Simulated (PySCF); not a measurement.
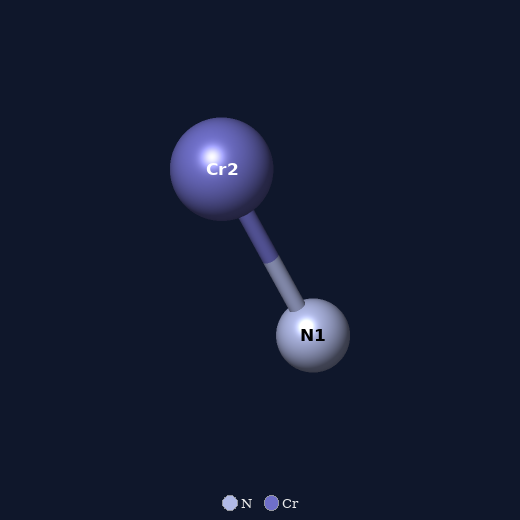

Charge 0, quartet. The computed structure is the end point of a PBE0-D3(BJ)/def2-SVP optimisation. No frequency run is at hand to confirm it as a minimum. Other spin states may lie lower. Level of theory: UKS PBE0, IGLO-III on N, def2-TZVP-core on Cr, non-relativistic (PySCF 2.14.0).

Give the isotropic hyperfine couplings (Fermi-contact term alone) of N1, Cr2.

```
atom  isotope  a_iso (MHz)
  N1      14N         −1.4
 Cr2     53Cr       −171.3
```

The run warned: <S^2> over 10 % above the exact value. The run may have ended in an electronic state that isn't the lowest. The determinant isn't a pure spin state (⟨S²⟩ up to 4.23).

Cost: the PySCF run behind this (2 atoms in its input) took 19 s of wall time on one thread (processor not recorded).
